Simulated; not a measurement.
# Photoemission of amorphous SiO

How wide do site differences make the core lines of amorphous SiO?

Main program and level: unnamed code; DFT, PBE, plane-wave PAW, default files, scalar-relativistic.

## 1. The structure

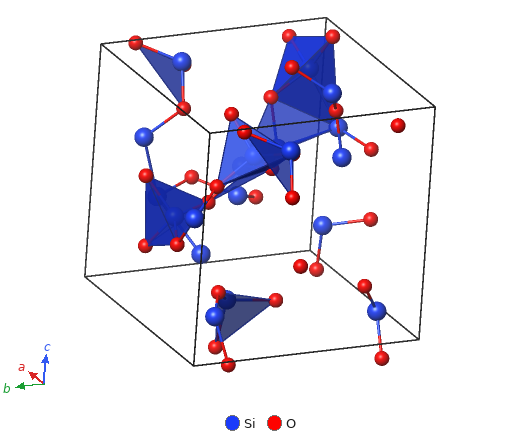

The starting structure, seen from a free direction (silicon blue, oxygen red). Bonds to atoms that aren't drawn are left out. Some periodic images of atoms are drawn too.

The cell holds 36 atoms: 18 Si and 18 O. Its edges and angles: a = 8.494 Å, b = 8.494 Å, c = 8.494 Å, α = 90.0°, β = 90.0°, γ = 90.0°. How the cell was made: glass; density 2.15 g/cm³; hottest run set to 3400 K; random start, relaxed, three short dynamics runs, relaxed.

## 2. Dynamics at 3400 K

A short run with the thermostat set to 3400 K, starting from rest and too brief to equilibrate, lets the random network rearrange; the cutoff and mesh are cut down, since only a plausible structure is wanted.

File input.yaml:

```yaml
crystal:
  lattice:
    - [8.4942445963, 0.0, 0.0]
    - [0.0, 8.4942445963, 0.0]
    - [0.0, 0.0, 8.4942445963]
  atoms:
    - { symbol: Si, position: [1.00026376, 0.63269193, 0.88190208] }
    - { symbol: Si, position: [-0.00545899, 0.70409534, 0.31329354] }
    - { symbol: Si, position: [0.8385572, 0.14268485, 0.85982961] }
    - { symbol: Si, position: [0.52167499, 0.86388318, 0.42701302] }
    - { symbol: Si, position: [0.49261932, 0.61971102, 1.05220563] }
    - { symbol: Si, position: [0.3255675, 0.62673248, 0.73532295] }
    - { symbol: Si, position: [0.60729567, 0.53481566, 0.57223252] }
    - { symbol: Si, position: [0.93765042, 0.3733455, 0.30180753] }
    - { symbol: Si, position: [0.1381891, 0.12651072, 1.08316919] }
    - { symbol: Si, position: [-0.03775274, 0.79790415, 0.59109835] }
    - { symbol: Si, position: [0.35164881, 0.28401242, 0.95557538] }
    - { symbol: Si, position: [0.8149531, 0.5825946, 0.12044567] }
    - { symbol: Si, position: [0.45896854, 0.16516583, 0.62489041] }
    - { symbol: Si, position: [0.71982575, 0.0954458, 0.2250684] }
    - { symbol: Si, position: [0.18242234, 0.82649833, 1.12256256] }
    - { symbol: Si, position: [0.77335482, 0.29505873, 0.55827142] }
    - { symbol: Si, position: [0.79593646, 1.01792489, 0.60799132] }
    - { symbol: Si, position: [0.21472669, 0.93113059, 0.54320699] }
    - { symbol: O, position: [0.023284, 0.14806531, 0.92719145] }
    - { symbol: O, position: [0.42193923, 0.49404122, 0.62845482] }
    - { symbol: O, position: [0.74202231, 0.0978585, 0.02786652] }
    - { symbol: O, position: [0.62233715, 0.93313312, 0.27017894] }
    - { symbol: O, position: [0.47250311, 0.19905137, 0.82512952] }
    - { symbol: O, position: [0.45389804, 0.6749954, 0.87043196] }
    - { symbol: O, position: [0.59316399, 0.96703973, 0.58595581] }
    - { symbol: O, position: [0.8800407, 0.67201338, 0.73110574] }
    - { symbol: O, position: [1.05994452, 0.22859337, 0.23226174] }
    - { symbol: O, position: [0.34610588, -0.06667573, 0.3811117] }
    - { symbol: O, position: [0.82069405, 0.31549409, 0.76185386] }
    - { symbol: O, position: [0.16193577, 0.53890866, 0.79643574] }
    - { symbol: O, position: [0.35709391, 0.72840686, 0.14816585] }
    - { symbol: O, position: [0.58847446, 0.68259796, 0.4413811] }
    - { symbol: O, position: [0.33097987, 0.78157391, 0.61893426] }
    - { symbol: O, position: [0.10288048, 0.79224985, 0.94160121] }
    - { symbol: O, position: [0.06655695, 0.51809622, 0.34780032] }
    - { symbol: O, position: [0.43463959, 0.42925665, 0.05115734] }
kpoints:
  mp_grid: { grid: [1, 1, 1] }
scf:
  occupations: { method: fermi_dirac, width: 0.1 }
  n_extra_bands: 24
hamiltonian:
  xc: pbe
  pseudopotentials: { kind: paw }
output:
  forces: true
basis:
  ecutwfc: 320
md:
  timestep: 1.5
  n_steps: 150
  ensemble: nvt_langevin
  temperature: 3400
  seed: 1
```

Run with:

```console
$ dft run input.yaml --threads 8 --pin off --max-ram 40960MiB --backend cuda --events-out ev --progress --plain --runs-dir out
```

Numbers of over 12 decimals in the logs are rounded to 6 here.

The log of the run:

```text
Warning: md: disabling space-group detection — thermal motion breaks the input geometry's symmetry, so no spatial operation reduces the k-mesh or symmetrises the density; time reversal is kept, so that k and −k are solved as one point where they differ and the mesh holds both, and exact exchange and, on two spinor components, a DFT+U term hold to it where the run has them: on two components no moment then forms, and  [...]
Warning: basis.ecutwfc = 320 eV is below the records' recommended 420 eV, and the density's cutoff is lower with it unless basis.ecutrho_ratio is high enough to keep the records' density cutoff: compare with a run at a higher cutoff
scf.n_extra_bands = 24 over 90 filled bands (N_el = 180.0): the run solves 114 bands
Engine: dft, aarch64-unknown-linux-gnu
Pseudopotentials: kind: paw
Pseudopotential: Si, paw, valence charge 4, recommended cutoff 420 eV (normal), Si.paw
Pseudopotential: O, paw, valence charge 6, recommended cutoff 420 eV (normal), O.paw
Functional definition: PBE
  parameter kappa = 0.804
  parameter beta = 0.066725
  exchange = pbe_x(kappa = kappa, mu = beta*pi^2/3)
  correlation = pbe_c(beta = beta)
[...]
Crystal: 36 atoms, lattice volume = 612.878 Å³
Basis set: ecut = 320 eV, 8025 PW (Γ), exchange–correlation on 100×100×100 points (8 copies of the dense FFT grid, shifted against one another)
Bands: 114, of which v1, the nominal top of the filled ones, is band 90 counted from 1 (89 counted from 0)
Symmetry: 1 space group operations
k-points: 1
Non-local potential: Si, projectors of the file, l = 0: 2, l = 1: 2, l = 2: 2
Non-local potential: O, projectors of the file, l = 0: 2, l = 1: 2, l = 2: 1
PAW form: soft (Blöchl's): semilocal exchange-correlation on the pseudo side does not see the compensation charge
PAW one-centre angular grid: Si, 110 points (default); XC on 64 Gauss nodes
PAW one-centre angular grid: O, 110 points (default); XC on 64 Gauss nodes
Initial density: superposition of atomic densities (neutral atoms: chi_scale 0, normalization atom), corrected by the library's trained network
Initial wavefunctions: pseudopotential atomic-orbital guess
[...]
Functional: x = pbe(κ = 0.804, μ = 0.219515), c = pbe(β = 0.066725)
SCF iter   1: F=—  HF=-21664.212034 eV  |F-HF|=—  |Δ(HF+E_count)|=         —  Δρ=1.12e-2  dr2=9.88e-1  ethr=1.77e-3  ⟨swp⟩=8.0  Hψ=590  notcnv=0  defer=2
preconditioner: auto → LDOS  [insulator: Δε(μ)=0.333 eV  Ē_g=8.603 eV  σ=0.100 eV  W_gap=0.68  n_scr=122 (ndim 8)  ℏωp=18.0 eV  f_vac=0.100  D(μ)=5.39/eV (n_scr^D=18)  ε∞_Penn≈5.4  β→1.0]
SCF iter   2: F=—  HF=-21664.199997 eV  |F-HF|=—  |Δ(HF+E_count)|=   1.20e-2  Δρ=7.88e-3  dr2=3.92e-1  ethr=5.49e-4  ⟨swp⟩=3.0  Hψ=238  notcnv=0  defer=5
[...]
SCF iter  16: F=-21664.105542 eV  HF=-21664.105542 eV  |F-HF|=1.98e-8  |Δ(HF+E_count)|=   5.76e-9  Δρ=1.66e-6  dr2=3.06e-8  ethr=2.00e-11  ⟨swp⟩=3.0  Hψ=463  notcnv=0
SCF 1 converged in 16 iterations: F = -21664.105542 eV  dr2 = 3.06e-8
  greatest PAW one-centre occupation: 0.874 electrons in one spin orbital (limit 2), on the O atom at site 25 (counted from 0), in its partial waves of l = 0
md step     0: t =     0.00 fs  T =     0.0 K  F+E_penalty+E_count = -21664.10554243 eV  E_kin = 0.000000 eV  (16 SCF iters)
[...]
preconditioner: auto → LDOS  [metal: Δε(μ)=0.175 eV  Ē_g=8.608 eV  σ=0.100 eV  W_gap=0.41  n_scr=122 (ndim 8)  ℏωp=18.0 eV  f_vac=0.106  D(μ)=8.44/eV (n_scr^D=32)  β→1.0]
[...]
SCF 2 converged in 10 iterations: F = -21664.109602 eV  dr2 = 1.19e-8
md step     1: t =     1.50 fs  T =   100.0 K  F+E_penalty+E_count = -21664.10960215 eV  E_kin = 0.465262 eV  (10 SCF iters)
[...]
SCF 3 converged in 11 iterations: F = -21664.102620 eV  dr2 = 2.48e-8
md step     2: t =     3.00 fs  T =   223.5 K  F+E_penalty+E_count = -21664.10261982 eV  E_kin = 1.040117 eV  (11 SCF iters)
[... from here on, the SCF cycles and remarks between the steps are left out ...]
md step     4: t =     6.00 fs  T =   346.1 K  F+E_penalty+E_count = -21663.97805846 eV  E_kin = 1.610457 eV  (13 SCF iters)
md step     7: t =    10.50 fs  T =   586.5 K  F+E_penalty+E_count = -21663.53128509 eV  E_kin = 2.729322 eV  (10 SCF iters)
md step    10: t =    15.00 fs  T =   752.3 K  F+E_penalty+E_count = -21663.02819697 eV  E_kin = 3.500495 eV  (15 SCF iters)
md step    13: t =    19.50 fs  T =   862.3 K  F+E_penalty+E_count = -21662.58402611 eV  E_kin = 4.012726 eV  (11 SCF iters)
md step    16: t =    24.00 fs  T =  1042.4 K  F+E_penalty+E_count = -21662.06402190 eV  E_kin = 4.850810 eV  (10 SCF iters)
md step    19: t =    28.50 fs  T =  1144.1 K  F+E_penalty+E_count = -21661.39268998 eV  E_kin = 5.323705 eV  (10 SCF iters)
md step    21: t =    31.50 fs  T =  1122.2 K  F+E_penalty+E_count = -21660.88814503 eV  E_kin = 5.222152 eV  (9 SCF iters)
md step    22: t =    33.00 fs  T =  1157.9 K  F+E_penalty+E_count = -21660.66566639 eV  E_kin = 5.388314 eV  (9 SCF iters)
md step    23: t =    34.50 fs  T =  1016.9 K  F+E_penalty+E_count = -21660.46987912 eV  E_kin = 4.731865 eV  (10 SCF iters)
md step    24: t =    36.00 fs  T =  1052.2 K  F+E_penalty+E_count = -21660.35076961 eV  E_kin = 4.896130 eV  (9 SCF iters)
md step    25: t =    37.50 fs  T =  1182.0 K  F+E_penalty+E_count = -21660.32688792 eV  E_kin = 5.500102 eV  (10 SCF iters)
md step    26: t =    39.00 fs  T =  1208.2 K  F+E_penalty+E_count = -21660.36781603 eV  E_kin = 5.622356 eV  (9 SCF iters)
md step    27: t =    40.50 fs  T =  1357.7 K  F+E_penalty+E_count = -21660.38726700 eV  E_kin = 6.317865 eV  (10 SCF iters)
md step    28: t =    42.00 fs  T =  1466.6 K  F+E_penalty+E_count = -21660.32323358 eV  E_kin = 6.824402 eV  (10 SCF iters)
md step    29: t =    43.50 fs  T =  1507.5 K  F+E_penalty+E_count = -21660.17169756 eV  E_kin = 7.014977 eV  (9 SCF iters)
md step    30: t =    45.00 fs  T =  1563.7 K  F+E_penalty+E_count = -21659.98709179 eV  E_kin = 7.276479 eV  (12 SCF iters)
md step    31: t =    46.50 fs  T =  1673.9 K  F+E_penalty+E_count = -21659.88401683 eV  E_kin = 7.789478 eV  (9 SCF iters)
md step    32: t =    48.00 fs  T =  1687.5 K  F+E_penalty+E_count = -21659.89403413 eV  E_kin = 7.852708 eV  (9 SCF iters)
md step    33: t =    49.50 fs  T =  1863.4 K  F+E_penalty+E_count = -21659.91841849 eV  E_kin = 8.671171 eV  (9 SCF iters)
md step    34: t =    51.00 fs  T =  1886.2 K  F+E_penalty+E_count = -21659.86270048 eV  E_kin = 8.777011 eV  (9 SCF iters)
md step    35: t =    52.50 fs  T =  1779.6 K  F+E_penalty+E_count = -21659.71367222 eV  E_kin = 8.281202 eV  (8 SCF iters)
md step    36: t =    54.00 fs  T =  1834.8 K  F+E_penalty+E_count = -21659.53119395 eV  E_kin = 8.537777 eV  (9 SCF iters)
md step    37: t =    55.50 fs  T =  1805.9 K  F+E_penalty+E_count = -21659.38704888 eV  E_kin = 8.403720 eV  (9 SCF iters)
md step    38: t =    57.00 fs  T =  1764.8 K  F+E_penalty+E_count = -21659.28660080 eV  E_kin = 8.212318 eV  (8 SCF iters)
md step    39: t =    58.50 fs  T =  1783.0 K  F+E_penalty+E_count = -21659.19520717 eV  E_kin = 8.296982 eV  (8 SCF iters)
md step    40: t =    60.00 fs  T =  1833.3 K  F+E_penalty+E_count = -21659.08432840 eV  E_kin = 8.530882 eV  (11 SCF iters)
md step    41: t =    61.50 fs  T =  1841.1 K  F+E_penalty+E_count = -21658.96432240 eV  E_kin = 8.567142 eV  (9 SCF iters)
md step    42: t =    63.00 fs  T =  1956.8 K  F+E_penalty+E_count = -21658.85703022 eV  E_kin = 9.105648 eV  (9 SCF iters)
md step    43: t =    64.50 fs  T =  2065.3 K  F+E_penalty+E_count = -21658.71164985 eV  E_kin = 9.610724 eV  (9 SCF iters)
md step    44: t =    66.00 fs  T =  1964.5 K  F+E_penalty+E_count = -21658.53000560 eV  E_kin = 9.141583 eV  (9 SCF iters)
md step    45: t =    67.50 fs  T =  2019.9 K  F+E_penalty+E_count = -21658.34196484 eV  E_kin = 9.399113 eV  (9 SCF iters)
[...]
SCF iter   1: F=—  HF=-21658.157189 eV  |F-HF|=—  |Δ(HF+E_count)|=         —  Δρ=7.42e-4  dr2=2.53e-3  ethr=1.54e-5  ⟨swp⟩=3.0  Hψ=326  notcnv=0  defer=6
[...]
SCF iter   9: F=-21658.156006 eV  HF=-21658.156006 eV  |F-HF|=1.80e-8  |Δ(HF+E_count)|=   1.49e-9  Δρ=1.73e-6  dr2=2.90e-8  ethr=2.00e-11  ⟨swp⟩=4.0  Hψ=374  notcnv=0
SCF 47 converged in 9 iterations: F = -21658.156006 eV  dr2 = 2.90e-8
[...]
md step    46: t =    69.00 fs  T =  2034.9 K  F+E_penalty+E_count = -21658.15600636 eV  E_kin = 9.469066 eV  (9 SCF iters)
[...]
SCF iter   1: F=—  HF=-21658.00526
```

Wall time 28 s (1 × NVIDIA GB200 with 8 threads of Arm Neoverse V2, shared host); peak memory 1 GiB; 53 s of CPU time.

Reading the cycles: dr2 is the Hartree energy of the density residual (eV), the measure of convergence; HF is the Harris–Foulkes estimate of the energy, which meets the free energy F at convergence.

Rows from the run:

| time (fs) | T (K) | potential (meV/atom) |
| --- | --- | --- |
| 0.0 | 0 | 0.0 |
| 15.0 | 752 | 29.9 |
| 30.0 | 1026 | 82.7 |
| 45.0 | 1564 | 114.4 |
| 60.0 | 1833 | 139.5 |
| 75.0 | 2072 | 175.5 |
| 90.0 | 1568 | 246.8 |
| 105.0 | 2198 | 203.7 |
| 120.0 | 1813 | 251.4 |
| 135.0 | 2423 | 272.0 |
| 150.0 | 2125 | 315.1 |
| 165.0 | 2546 | 335.0 |
| 180.0 | 3232 | 296.4 |
| 195.0 | 3160 | 324.7 |
| 210.0 | 2413 | 446.3 |
| 225.0 | 2770 | 407.6 |

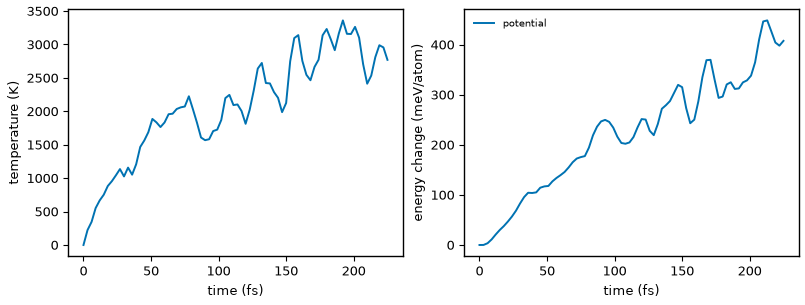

Temperature and energies against time.

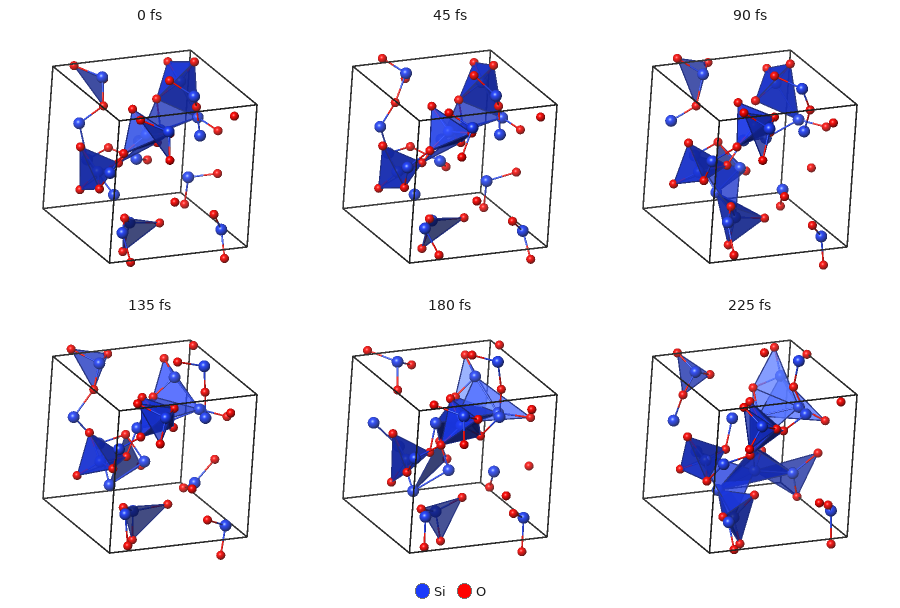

6 frames of the run. Bonds to atoms that aren't drawn are left out.

Mean square displacement at the end: Si 0.76 Å², O 1.2 Å².

Positions (Å) and forces (eV/Å) at 225.0 fs:

```xyz
36
Lattice="8.494 0.000 0.000 0.000 8.494 0.000 0.000 0.000 8.494" Properties=species:S:1:pos:R:3:forces:R:3 pbc="T T T"
Si    8.089    5.983    7.429    0.052   -7.316    3.090
Si    0.132    5.302    2.405   -0.825   -0.037    0.900
Si    7.909    0.754    6.667   -0.499    0.294    1.156
Si    4.477    6.825    3.624    2.020    1.756    1.635
Si    4.166    5.003    8.621    4.721   -1.670    4.967
Si    2.128    4.468    6.091   -0.766   -0.214    1.820
Si    5.552    4.808    5.508    0.620   -0.242   -1.104
Si    6.856    2.519    1.616    1.037    2.571    2.291
Si    0.994    0.608    9.752    0.217    0.190   -3.361
Si   -0.378    7.120    4.643   -1.570    1.605   -0.788
Si    3.236    2.100    9.506    2.998    0.313   -1.607
Si    6.471    4.920    0.884    1.778    0.917   -1.414
Si    3.148    1.483    6.285    0.755    1.513    0.567
Si    6.080    0.523    1.535   -2.948   -5.183   -1.946
Si    1.680    6.566    9.467    0.105    0.902    3.390
Si    6.861    2.497    4.877   -1.207    1.876   -0.862
Si    5.633    9.157    5.681   -0.923   -0.728   -0.073
Si    1.895    7.025    4.410    1.245   -0.305   -0.322
O     0.407    0.756    7.993    0.842   -0.122    1.140
O     2.689    3.031    5.650   -0.069   -1.654   -0.350
O     6.385    0.005   -0.033   -0.623    0.375    3.213
O     5.396    7.891    2.879    3.429    2.495   -6.190
O     3.630    2.112    7.808   -1.717   -1.227    1.280
O     3.595    4.787    7.250   -3.827   -1.114   -6.880
O     4.908    7.832    4.985   -0.620   -1.351    1.738
O     7.529    6.948    6.388   -0.264    1.289   -4.183
O     8.373    1.384    2.111   -1.276    0.751    0.130
O     2.972   -1.058    3.037   -0.864   -2.094    2.498
O     8.236    2.256    6.007   -1.277   -0.107   -1.976
O     0.572    4.568    6.741    1.041    1.260   -0.227
O     3.232    6.152    0.655   -1.338    1.816    2.198
O     5.195    5.273    3.841   -1.560    1.680    0.470
O     2.041    5.336    4.700    1.460    1.084    0.120
O     0.889    6.522    8.135    1.057    1.729   -1.612
O    -2.129    2.970    3.188    2.026   -1.354    1.228
O     4.540    3.610    1.174   -3.231    0.304   -0.938
```

The pair distribution g(r) has structure finer than the step of the table below, so its rows give means over 0.25 Å, whole bins alone (the curve runs from 0.0372 to 5.91 Å). Peaks (Å: height): Si–Si 2.713: 1.44, 2.936: 1.59, 3.307: 1.57, 3.456: 1.53, 4.199: 1.49, 5.314: 1.45, 5.834: 1.37; Si–O 1.672: 6.25, 3.382: 1.53; O–O 2.787: 3.06, 3.828: 1.31, 4.720: 1.34, 5.166: 1.52, 5.686: 1.30.

From the last frames. Pair distribution g(r) against r; means over each step:

| r (Å) | Si–Si | Si–O | O–O |
| --- | --- | --- | --- |
| 1.25 | 0 | 0 | 0 |
| 1.50 | 0 | 2.64 | 0 |
| 1.75 | 0 | 4.06 | 0 |
| 2.00 | 0.0957 | 0.604 | 0.0409 |
| 2.25 | 0.582 | 0.172 | 0.608 |
| 2.50 | 1.06 | 0.377 | 1.59 |
| 2.75 | 0.972 | 0.249 | 2.48 |
| 3.00 | 1.19 | 0.938 | 1.12 |
| 3.25 | 1.36 | 1.07 | 0.698 |
| 3.50 | 0.971 | 1.08 | 0.498 |
| 3.75 | 0.607 | 1.33 | 0.830 |
| 4.00 | 1.14 | 1.16 | 0.770 |
| 4.25 | 1.09 | 1.03 | 0.700 |
| 4.50 | 0.862 | 1.06 | 0.675 |
| 4.75 | 1.00 | 0.780 | 1.16 |
| 5.00 | 0.918 | 0.841 | 1.07 |
| 5.25 | 1.32 | 0.939 | 1.21 |
| 5.50 | 1.03 | 1.13 | 0.998 |
| 5.75 | 1.15 | 1.05 | 1.09 |

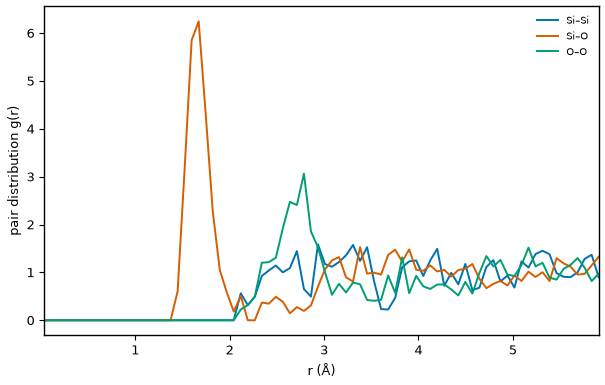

Pair distribution g(r) against r.

Beyond half the shortest lattice vector, 4.2 Å, g(r) counts periodic images.

This step gave:

```
free energy             : -21649.4331 eV
energy at zero smearing : -21649.3144 eV
smearing term TS        : 0.2372 eV
Fermi energy            : 4.620 eV
gap by band count       : 0.3274 eV
symmetry operations     : 1
```

[end of part 1 of 6]

[Logs are printed without paths, hosts, clocks, repeated set-up lines and the standing remarks that a program may print on its own settings, such as how far it seeks lower states.]

[Hosts, paths, dates, database ids (printed as entryN), source tags and the programs' standing remarks are cut or masked in the printed files.]

[Maps of the electrostatic potential energy from the program leave out the sawtooth potential of an applied field or a dipole correction, so their vacuum need not be flat; work functions include it.]
